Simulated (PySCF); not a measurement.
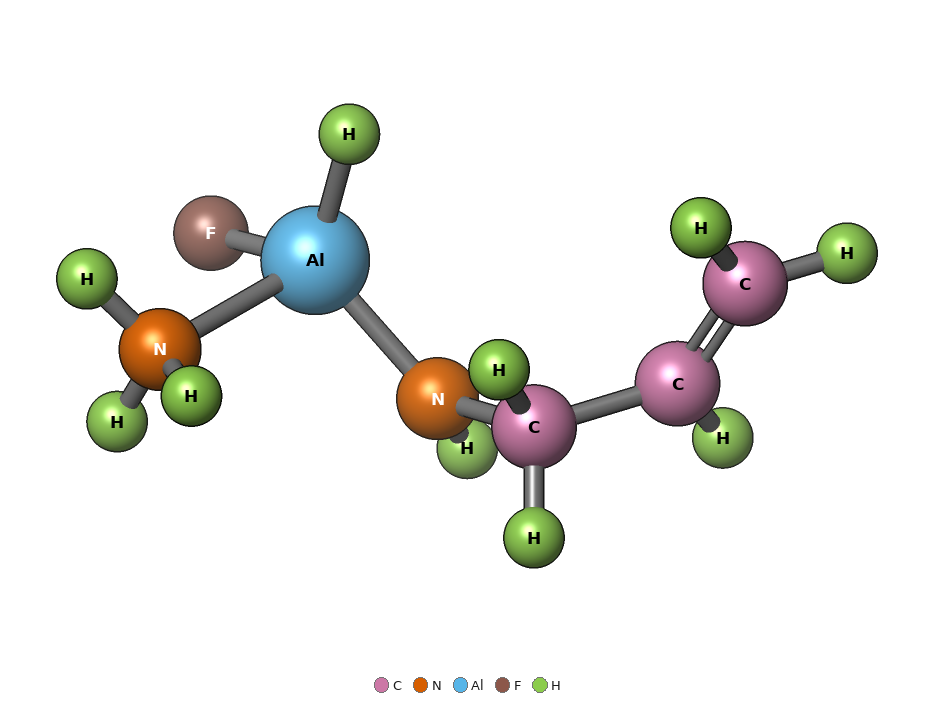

Computed geometry: GFN2-xTB optimisation. No frequency run is at hand to confirm it as a minimum. Level of theory: PBE0/def2-SVPD, gas phase (PySCF 2.14.0). Excitations: vertical, linear response.

Estimate the lowest vertical singlet excitation.

4.83 eV.

Estimate the HOMO energy (Kohn–Sham orbital).

−6.10 eV.

Give the HOMO–LUMO gap at this level.

5.79 eV.

Estimate the mean static polarisability.

81.6 bohr³.

The geometry is semi-empirical. Around Al such bond lengths and angles can be off by a tenth of an ångström or more and by several degrees, and values that hang on the shape move with them.

Cost: the TDDFT PBE0/def2-SVPD run behind this (17 atoms in its input) took 53 s on one thread of Arm Neoverse V1, with a peak memory of 0.9 GiB. The host was shared, so the time is rough.
